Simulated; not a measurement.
**Run report: Zr$_{12}$Cu, nudged elastic band (part 1 of 3)**

Zr$_{12}$Cu (defect cell, 13 atoms in the cell), computed with DFT PBE, scalar-relativistic, plane waves, PAW, no spin polarisation.

It belongs to a series of runs on one base structure; here: band between the two ends. Figures and captions count atoms from 1; the log counts them from 0 in places.

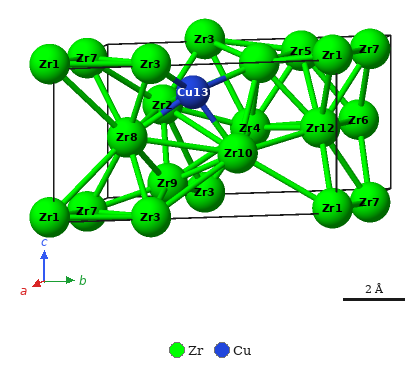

The input geometry (ball-and-stick view of the cell of the calculation, seen slightly off an axis; atoms are numbered from 1 in the order of the input).

## Input
```yaml
crystal:
  lattice:
    - [6.46, 0.0, 0.0]
    - [-4.845, 8.391786, 0.0]
    - [0.0, 0.0, 5.14539]
  atoms:
    - { symbol: Zr, position: [-0.0602148, -0.02574402, 0.02484989] }
    - { symbol: Zr, position: [0.21945995, 0.23617499, 0.62842977] }
    - { symbol: Zr, position: [-0.01915379, 0.339791, 0.01189845] }
    - { symbol: Zr, position: [0.19478136, 0.54146499, 0.45568841] }
    - { symbol: Zr, position: [0.10012041, 0.70335398, -0.06682676] }
    - { symbol: Zr, position: [0.17795843, 0.92118333, 0.48303128] }
    - { symbol: Zr, position: [0.4938577, 0.02170217, -0.01093947] }
    - { symbol: Zr, position: [0.71506211, 0.20586705, 0.49640768] }
    - { symbol: Zr, position: [0.40937849, 0.28999352, 0.14321182] }
    - { symbol: Zr, position: [0.75553802, 0.60321343, 0.37622304] }
    - { symbol: Zr, position: [0.51425546, 0.63378027, -0.07592118] }
    - { symbol: Zr, position: [0.61635156, 0.8684283, 0.50504451] }
    - { symbol: Cu, position: [0.7085057, 0.4368102, 0.77622506] }
basis:
  ecutwfc: 420.0
kpoints:
  mp_grid: { grid: [3, 2, 3] }
hamiltonian:
  xc: pbe
scf:
  occupations: { method: gaussian, width: 0.1 }
  lower_state_search: "off"
neb:
  images: 5
  f_tol: 0.05
  initial_path: idpp
  max_iterations: 64
  spring: { min: 2.0, max: 10.0 }
  final_atoms:
    - { symbol: Zr, position: [0.05010811, 0.02028247, 0.00482266] }
    - { symbol: Zr, position: [0.15158035, 0.25439431, 0.42559736] }
    - { symbol: Zr, position: [-0.09073803, 0.28567555, -0.1232338] }
    - { symbol: Zr, position: [0.25837413, 0.59841579, 0.64411154] }
    - { symbol: Zr, position: [-0.04833321, 0.68214699, -0.00297719] }
    - { symbol: Zr, position: [0.17234228, 0.86573554, 0.48773819] }
    - { symbol: Zr, position: [0.48868175, -0.03248728, -0.01893456] }
    - { symbol: Zr, position: [0.56538497, 0.1848854, 0.43096341] }
    - { symbol: Zr, position: [0.47059429, 0.34704576, -0.04422095] }
    - { symbol: Zr, position: [0.68627458, 0.54787414, 0.51268201] }
    - { symbol: Zr, position: [0.44836997, 0.65289769, 0.12865295] }
    - { symbol: Zr, position: [0.72660615, 0.9140965, 0.52436812] }
    - { symbol: Cu, position: [0.95904437, 0.45160096, 1.2777615] }
  order_check: true
```

Hardware: 4 threads of Arm Neoverse V1, 24 GiB of memory available, shared host.

Launched with:
```bash
dft run input.yaml --threads 4 --pin off --max-ram 10240MiB --backend cpu --events-out ev --progress --plain --runs-dir out
```

## The program's output
```
Warning: neb: disabling space-group detection — the band's intermediate images generally break the endpoint symmetry, so no spatial operation reduces the k-mesh or symmetrises the density, except that a semilocal band can use its path's symmetry ahead of convergence; time reversal is kept, so that k and −k are solved as one point where they differ and the mesh holds both, and exact exchange and, on two spinor components, a DFT+U term hold to it where the run has them: on two components no moment then forms, and a state that bears one, which a typed moment (crystal.atoms[].spin; refused beside efield: under a hybrid functional) reaches, can lie lower, under hf by electronvolts; crystal.symmetry.detect: false (a key that needs symmetry detection or time reversal refuses this as the deck is read) with time_reversal: false beside it drops time reversal too
Warning: between the path's two end points as given, atom 12 moves 3.011 Å, but a periodic copy of its final position lies 2.998 Å from its initial position (atoms with a nearer copy: 1). The path is placed between the positions as given. If the final geometry was wrapped back into the cell, it goes the long way round and its barrier is wrong: give each position of final_atoms that was wrapped, be it another atom's, in the copy that is meant, in a crystal or on a slab the one nearest to the atom's initial position, of atoms alone in their cell the one beside the others as in crystal.atoms, all in one place with crystal.atoms. If the atom really moves that far, or all atoms stand shifted by as much, ignore this warning
Engine: dft, aarch64-unknown-linux-gnu
Pseudopotentials: kind: paw
Pseudopotential: Zr, paw, valence charge 12, recommended cutoff 420 eV (normal), Zr.paw
Pseudopotential: Cu, paw, valence charge 19, recommended cutoff 420 eV (normal), Cu.paw
Functional definition: PBE
  parameter kappa = 0.804
  parameter beta = 0.06672455060314922
  exchange = pbe_x(kappa = kappa, mu = beta*pi^2/3)
  correlation = pbe_c(beta = beta)
parallel-image band execution: 4 concurrent image workers
NEB image 0
Crystal: 13 atoms, lattice volume = 278.936 Å³
Basis set: ecut = 420 eV, 5473 PW (Γ), exchange–correlation on 90×144×72 points (8 copies of the dense FFT grid, shifted against one another)
Bands: 98, of which v1, the nominal top of the filled ones, is band 82 counted from 1 (81 counted from 0)
Symmetry: 1 space group operations
k-points: 10 of 18 (time reversal used)
Non-local potential: Zr, projectors of the file, l = 0: 3, l = 1: 2, l = 2: 2, l = 3: 2
Non-local potential: Cu, projectors of the file, l = 0: 3, l = 1: 2, l = 2: 3, l = 3: 1
PAW form: soft (Blöchl's): semilocal exchange-correlation on the pseudo side does not see the compensation charge
PAW one-centre angular grid: Zr, 590 points (default); XC on 64 Gauss nodes
PAW one-centre angular grid: Cu, 590 points (default); XC on 64 Gauss nodes
Initial density: superposition of atomic densities (neutral atoms: chi_scale 0, normalization atom), corrected by the library's trained network
Initial wavefunctions: pseudopotential atomic-orbital guess
Functional: x = pbe(κ = 0.804, μ = 0.2195149727645171), c = pbe(β = 0.06672455060314922)
SCF iter   1: F=—  HF=-56829.829489 eV  |F-HF|=—  |Δ(HF+E_count)|=         —  Δρ=5.46e-3  dr2=2.69e-1  ethr=1.77e-3  ⟨swp⟩=6.4  Hψ=3420  notcnv=0
preconditioner: auto → Kerker (q_TF=auto, 2.495 Å⁻¹)  [metal: Δε(μ)=0.012 eV  Ē_g=3.108 eV  σ=0.100 eV  W_gap=0.07  n_scr=66 (ndim 8)  ℏωp=17.1 eV  f_vac=0.000  D(μ)=14.23/eV (n_scr^D=132)]
SCF iter   2: F=—  HF=-56829.829079 eV  |F-HF|=—  |Δ(HF+E_count)|=   4.10e-4  Δρ=2.98e-3  dr2=5.61e-2  ethr=1.65e-4  ⟨swp⟩=1.1  Hψ=1131  notcnv=0
SCF iter   3: F=—  HF=-56829.825656 eV  |F-HF|=—  |Δ(HF+E_count)|=   3.42e-3  Δρ=1.16e-3  dr2=3.09e-3  ethr=3.44e-5  ⟨swp⟩=2.0  Hψ=1190  notcnv=0
SCF iter   4: F=—  HF=-56829.825428 eV  |F-HF|=—  |Δ(HF+E_count)|=   2.28e-4  Δρ=8.29e-4  dr2=1.38e-3  ethr=1.89e-6  ⟨swp⟩=2.0  Hψ=1726  notcnv=0
SCF iter   5: F=—  HF=-56829.825185 eV  |F-HF|=—  |Δ(HF+E_count)|=   2.43e-4  Δρ=1.47e-4  dr2=6.30e-5  ethr=8.45e-7  ⟨swp⟩=2.0  Hψ=1632  notcnv=0
SCF iter   6: F=—  HF=-56829.825127 eV  |F-HF|=—  |Δ(HF+E_count)|=   5.83e-5  Δρ=3.13e-5  dr2=3.34e-6  ethr=3.86e-8  ⟨swp⟩=2.2  Hψ=1316  notcnv=0
SCF iter   7: F=—  HF=-56829.825127 eV  |F-HF|=—  |Δ(HF+E_count)|=   2.69e-7  Δρ=5.75e-6  dr2=1.42e-7  ethr=2.05e-9  ⟨swp⟩=2.0  Hψ=1214  notcnv=0
SCF iter   8: F=-56829.825127 eV  HF=-56829.825127 eV  |F-HF|=2.49e-9  |Δ(HF+E_count)|=   1.03e-8  Δρ=1.28e-6  dr2=5.83e-9  ethr=6.13e-11  ⟨swp⟩=3.0  Hψ=2646  notcnv=0
SCF 1 converged in 8 iterations: F = -56829.825127 eV  dr2 = 5.83e-9
  greatest PAW one-centre occupation: 1.000 electrons in one spin orbital (limit 2), on the Cu atom at site 12 (counted from 0), in its partial waves of l = 0
NSCF: frozen V_eff on 10 k-points
NEB image 6
SCF iter   1: F=—  HF=-56829.823208 eV  |F-HF|=—  |Δ(HF+E_count)|=         —  Δρ=5.52e-3  dr2=2.79e-1  ethr=1.77e-3  ⟨swp⟩=6.3  Hψ=3420  notcnv=0
preconditioner: auto → Kerker (q_TF=auto, 2.495 Å⁻¹)  [metal: Δε(μ)=0.005 eV  Ē_g=3.109 eV  σ=0.100 eV  W_gap=0.03  n_scr=66 (ndim 8)  ℏωp=17.1 eV  f_vac=0.000  D(μ)=14.05/eV (n_scr^D=132)]
SCF iter   2: F=—  HF=-56829.829183 eV  |F-HF|=—  |Δ(HF+E_count)|=   5.97e-3  Δρ=3.00e-3  dr2=5.68e-2  ethr=1.71e-4  ⟨swp⟩=1.1  Hψ=1131  notcnv=0
SCF iter   3: F=—  HF=-56829.825871 eV  |F-HF|=—  |Δ(HF+E_count)|=   3.31e-3  Δρ=1.29e-3  dr2=3.76e-3  ethr=3.48e-5  ⟨swp⟩=2.0  Hψ=1207  notcnv=0
SCF iter   4: F=—  HF=-56829.825557 eV  |F-HF|=—  |Δ(HF+E_count)|=   3.14e-4  Δρ=8.47e-4  dr2=1.46e-3  ethr=2.31e-6  ⟨swp⟩=2.1  Hψ=1725  notcnv=0
SCF iter   5: F=—  HF=-56829.825301 eV  |F-HF|=—  |Δ(HF+E_count)|=   2.57e-4  Δρ=1.73e-4  dr2=9.12e-5  ethr=8.98e-7  ⟨swp⟩=2.0  Hψ=1616  notcnv=0
SCF iter   6: F=—  HF=-56829.825231 eV  |F-HF|=—  |Δ(HF+E_count)|=   7.01e-5  Δρ=3.41e-5  dr2=4.14e-6  ethr=5.59e-8  ⟨swp⟩=2.0  Hψ=1211  notcnv=0
SCF iter   7: F=—  HF=-56829.825230 eV  |F-HF|=—  |Δ(HF+E_count)|=   3.97e-7  Δρ=6.51e-6  dr2=1.96e-7  ethr=2.54e-9  ⟨swp⟩=2.0  Hψ=1216  notcnv=0
SCF iter   8: F=-56829.825230 eV  HF=-56829.825230 eV  |F-HF|=4.39e-9  |Δ(HF+E_count)|=   1.77e-8  Δρ=1.42e-6  dr2=8.64e-9  ethr=6.13e-11  ⟨swp⟩=3.0  Hψ=2667  notcnv=0
SCF 2 converged in 8 iterations: F = -56829.825230 eV  dr2 = 8.64e-9
NSCF: frozen V_eff on 10 k-points
NEB end point (image 0): max|allowed force component| = 2.824e-2 eV/Å (the criterion of neb.relax_end_points is 1.000e-2)
NEB end point (image 6): max|allowed force component| = 2.757e-2 eV/Å (the criterion of neb.relax_end_points is 1.000e-2)
NEB image 1
SCF iter   1: F=—  HF=-56828.875440 eV  |F-HF|=—  |Δ(HF+E_count)|=         —  Δρ=5.53e-3  dr2=2.17e-1  ethr=1.77e-3  ⟨swp⟩=6.3  Hψ=3453  notcnv=0
preconditioner: auto → Kerker (q_TF=auto, 2.495 Å⁻¹)  [metal: Δε(μ)=0.019 eV  Ē_g=3.135 eV  σ=0.100 eV  W_gap=0.11  n_scr=66 (ndim 8)  ℏωp=17.1 eV  f_vac=0.000  D(μ)=18.43/eV (n_scr^D=196)]
SCF iter   2: F=—  HF=-56828.872695 eV  |F-HF|=—  |Δ(HF+E_count)|=   2.75e-3  Δρ=2.99e-3  dr2=4.59e-2  ethr=1.33e-4  ⟨swp⟩=1.0  Hψ=1130  notcnv=0
SCF iter   3: F=—  HF=-56828.869818 eV  |F-HF|=—  |Δ(HF+E_count)|=   2.88e-3  Δρ=1.29e-3  dr2=3.66e-3  ethr=2.81e-5  ⟨swp⟩=2.0  Hψ=1209  notcnv=0
SCF iter   4: F=—  HF=-56828.869549 eV  |F-HF|=—  |Δ(HF+E_count)|=   2.69e-4  Δρ=9.23e-4  dr2=1.62e-3  ethr=2.25e-6  ⟨swp⟩=2.2  Hψ=1729  notcnv=0
SCF iter   5: F=—  HF=-56828.869258 eV  |F-HF|=—  |Δ(HF+E_count)|=   2.91e-4  Δρ=1.65e-4  dr2=7.58e-5  ethr=9.93e-7  ⟨swp⟩=2.0  Hψ=1528  notcnv=0
[...]
NEB image 2
preconditioner: auto → Kerker (q_TF=auto, 2.495 Å⁻¹)  [metal: Δε(μ)=0.017 eV  Ē_g=3.213 eV  σ=0.100 eV  W_gap=0.09  n_scr=66 (ndim 8)  ℏωp=17.1 eV  f_vac=0.000  D(μ)=16.68/eV (n_scr^D=168)]
NEB image 3
preconditioner: auto → Kerker (q_TF=auto, 2.495 Å⁻¹)  [metal: Δε(μ)=0.010 eV  Ē_g=3.255 eV  σ=0.100 eV  W_gap=0.06  n_scr=66 (ndim 8)  ℏωp=17.1 eV  f_vac=0.000  D(μ)=16.39/eV (n_scr^D=164)]
NEB image 4
preconditioner: auto → Kerker (q_TF=auto, 2.495 Å⁻¹)  [metal: Δε(μ)=0.026 eV  Ē_g=3.191 eV  σ=0.100 eV  W_gap=0.14  n_scr=66 (ndim 8)  ℏωp=17.1 eV  f_vac=0.000  D(μ)=17.07/eV (n_scr^D=186)]
NEB image 5
preconditioner: auto → Kerker (q_TF=auto, 2.495 Å⁻¹)  [metal: Δε(μ)=0.023 eV  Ē_g=3.132 eV  σ=0.100 eV  W_gap=0.13  n_scr=66 (ndim 8)  ℏωp=17.1 eV  f_vac=0.000  D(μ)=18.57/eV (n_scr^D=196)]
NEB iter   1: max|band force component| = 3.098e0 eV/Å  barrier→ = 3.2554 eV  barrier← = 3.2555 eV  Δτ_max = 0.2000 Å  (62 SCF iters)
NEB image 1
Initial density: handed on by an earlier stage of this run
Initial wavefunctions: those handed on with the density
preconditioner: auto → Kerker (q_TF=auto, 2.495 Å⁻¹)  [metal: Δε(μ)=0.043 eV  Ē_g=3.088 eV  σ=0.100 eV  W_gap=0.23  n_scr=66 (ndim 8)  ℏωp=17.1 eV  f_vac=0.000  D(μ)=15.26/eV (n_scr^D=146)]
NEB image 2
preconditioner: auto → Kerker (q_TF=auto, 2.495 Å⁻¹)  [metal: Δε(μ)=0.029 eV  Ē_g=3.133 eV  σ=0.100 eV  W_gap=0.16  n_scr=66 (ndim 8)  ℏωp=17.1 eV  f_vac=0.000  D(μ)=13.24/eV (n_scr^D=114)]
NEB image 3
preconditioner: auto → Kerker (q_TF=auto, 2.495 Å⁻¹)  [metal: Δε(μ)=0.015 eV  Ē_g=3.148 eV  σ=0.100 eV  W_gap=0.09  n_scr=66 (ndim 8)  ℏωp=17.1 eV  f_vac=0.000  D(μ)=13.74/eV (n_scr^D=130)]
NEB image 4
preconditioner: auto → Kerker (q_TF=auto, 2.495 Å⁻¹)  [metal: Δε(μ)=0.010 eV  Ē_g=3.104 eV  σ=0.100 eV  W_gap=0.06  n_scr=66 (ndim 8)  ℏωp=17.1 eV  f_vac=0.000  D(μ)=16.42/eV (n_scr^D=168)]
NEB image 5
preconditioner: auto → Kerker (q_TF=auto, 2.495 Å⁻¹)  [metal: Δε(μ)=0.011 eV  Ē_g=3.086 eV  σ=0.100 eV  W_gap=0.06  n_scr=66 (ndim 8)  ℏωp=17.1 eV  f_vac=0.000  D(μ)=16.00/eV (n_scr^D=160)]
NEB iter   2: max|band force component| = 1.127e0 eV/Å  barrier→ = 1.7640 eV  barrier← = 1.7641 eV  Δτ_max = 0.1985 Å  (44 SCF iters)
[... from here on the SCF iterations and repeated set-up lines of each step are left out, up to the last step ...]
NEB image 1
NEB image 2
NEB image 3
NEB image 4
NEB image 5
NEB iter   3: max|band force component| = 4.816e-1 eV/Å  barrier→ = 1.1698 eV  barrier← = 1.1699 eV  CI = image 2  Δτ_max = 0.2000 Å  (40 SCF iters)
NEB image 1
NEB image 2
NEB image 3
NEB image 4
NEB image 5
NEB iter   4: max|band force component| = 5.041e-1 eV/Å  barrier→ = 1.0850 eV  barrier← = 1.0851 eV  CI = image 2  Δτ_max = 0.1954 Å  (42 SCF iters)
NEB image 1
NEB image 2
NEB image 3
NEB image 4
NEB image 5
NEB iter   5: max|band force component| = 3.670e-1 eV/Å  barrier→ = 0.9824 eV  barrier← = 0.9825 eV  CI = image 2  Δτ_max = 0.1981 Å  (41 SCF iters)
NEB image 1
NEB image 2
NEB image 3
NEB image 4
NEB image 5
NEB iter   6: max|band force component| = 4.471e-1 eV/Å  barrier→ = 0.9032 eV  barrier← = 0.9033 eV  CI = image 2  Δτ_max = 0.1988 Å  (43 SCF iters)
NEB image 1
NEB image 2
NEB image 3
NEB image 4
NEB image 5
NEB iter   7: max|band force component| = 6.219e-1 eV/Å  barrier→ = 0.7960 eV  barrier← = 0.7961 eV  CI = image 2  Δτ_max = 0.1972 Å  (43 SCF iters)
NEB image 1
NEB image 2
NEB image 3
NEB image 4
NEB image 5
NEB iter   8: max|band force component| = 4.844e-1 eV/Å  barrier→ = 0.6110 eV  barrier← = 0.6111 eV  CI = image 2  Δτ_max = 0.1986 Å  (43 SCF iters)
NEB image 1
NEB image 2
NEB image 3
NEB image 4
NEB image 5
NEB iter   9: max|band force component| = 5.632e-1 eV/Å  barrier→ = 0.5187 eV  barrier← = 0.5188 eV  CI = image 2  Δτ_max = 0.0999 Å  (42 SCF iters)
NEB image 1
NEB image 2
NEB image 3
NEB image 4
NEB image 5
NEB iter  10: max|band force component| = 3.878e-1 eV/Å  barrier→ = 0.4710 eV  barrier← = 0.4711 eV  CI = image 2  Δτ_max = 0.0999 Å  (37 SCF iters)
NEB image 1
NEB image 2
NEB image 3
NEB image 4
NEB image 5
NEB iter  11: max|band force component| = 1.982e-1 eV/Å  barrier→ = 0.4177 eV  barrier← = 0.4178 eV  CI = image 2  Δτ_max = 0.1868 Å  (38 SCF iters)
NEB image 1
NEB image 2
NEB image 3
NEB image 4
NEB image 5
NEB iter  12: max|band force component| = 3.208e-1 eV/Å  barrier→ = 0.4029 eV  barrier← = 0.4030 eV  CI = image 2  Δτ_max = 0.0941 Å  (36 SCF iters)
NEB image 1
NEB image 2
NEB image 3
NEB image 4
NEB image 5
NEB iter  13: max|band force component| = 1.629e-1 eV/Å  barrier→ = 0.3982 eV  barrier← = 0.3984 eV  CI = image 2  Δτ_max = 0.0823 Å  (38 SCF iters)
NEB image 1
NEB image 2
NEB image 3
NEB image 4
NEB image 5
NEB iter  14: max|band force component| = 2.099e-1 eV/Å  barrier→ = 0.3910 eV  barrier← = 0.3911 eV  CI = image 2  Δτ_max = 0.0413 Å  (34 SCF iters)
NEB image 1
NEB image 2
NEB image 3
NEB image 4
NEB image 5
NEB iter  15: max|band force component| = 5.584e-2 eV/Å  barrier→ = 0.3875 eV  barrier← = 0.3876 eV  CI = image 2  Δτ_max = 0.0427 Å  (33 SCF iters)
NEB image 1
NEB image 2
NEB image 3
NEB image 4
NEB image 5
NEB iter  16: max|band force component| = 5.487e-2 eV/Å  barrier→ = 0.3855 eV  barrier← = 0.3856 eV  CI = image 2  Δτ_max = 0.0662 Å  (32 SCF iters)
NEB image 1
NEB image 2
NEB image 3
NEB image 4
NEB image 5
NEB iter  17: max|band force component| = 6.353e-2 eV/Å  barrier→ = 0.3844 eV  barrier← = 0.3845 eV  CI = image 2  Δτ_max = 0.0331 Å  (32 SCF iters)
NEB image 1
NEB image 2
NEB image 3
NEB image 4
NEB image 5
NEB iter  18: max|band force component| = 5.199e-2 eV/Å  barrier→ = 0.3841 eV  barrier← = 0.3842 eV  CI = image 2  Δτ_max = 0.0332 Å  (33 SCF iters)
NEB image 1
preconditioner: auto → Kerker (q_TF=auto, 2.495 Å⁻¹)  [metal: Δε(μ)=0.008 eV  Ē_g=3.117 eV  σ=0.100 eV  W_gap=0.05  n_scr=66 (ndim 8)  ℏωp=17.1 eV  f_vac=0.000  D(μ)=18.22/eV (n_scr^D=196)]
NEB image 2
preconditioner: auto → Kerker (q_TF=auto, 2.495 Å⁻¹)  [metal: Δε(μ)=0.019 eV  Ē_g=3.119 eV  σ=0.100 eV  W_gap=0.11  n_scr=66 (ndim 8)  ℏωp=17.1 eV  f_vac=0.000  D(μ)=15.49/eV (n_scr^D=150)]
NEB image 3
preconditioner: auto → Kerker (q_TF=auto, 2.495 Å⁻¹)  [metal: Δε(μ)=0.018 eV  Ē_g=3.118 eV  σ=0.100 eV  W_gap=0.10  n_scr=66 (ndim 8)  ℏωp=17.1 eV  f_vac=0.000  D(μ)=17.29/eV (n_scr^D=190)]
NEB image 4
preconditioner: auto → Kerker (q_TF=auto, 2.495 Å⁻¹)  [metal: Δε(μ)=0.025 eV  Ē_g=3.086 eV  σ=0.100 eV  W_gap=0.14  n_scr=66 (ndim 8)  ℏωp=17.1 eV  f_vac=0.000  D(μ)=16.55/eV (n_scr^D=168)]
NEB image 5
preconditioner: auto → Kerker (q_TF=auto, 2.495 Å⁻¹)  [metal: Δε(μ)=0.014 eV  Ē_g=3.103 eV  σ=0.100 eV  W_gap=0.08  n_scr=66 (ndim 8)  ℏωp=17.1 eV  f_vac=0.000  D(μ)=13.32/eV (n_scr^D=118)]
NEB image 1
NSCF: frozen V_eff on 10 k-points
NEB image 3
NSCF: frozen V_eff on 10 k-points
NEB image 4
NSCF: frozen V_eff on 10 k-points
NEB image 5
NSCF: frozen V_eff on 10 k-points
NEB image 2
NSCF: frozen V_eff on 10 k-points
the band table was solved once a step of the walk had ended and its energy, with any forces and stress, was formed, with the checks that follow a solve (3464 applications of the Hamiltonian). They found nothing against the state; the energy, forces and stress were not computed again (output.eigenvalues in the input reference)
```

Time and hardware: the PBE path search behind this (13 atoms in its input) needed 33 min of wall time on 4 threads of Arm Neoverse V1. The machine was shared, and the program was a development build.
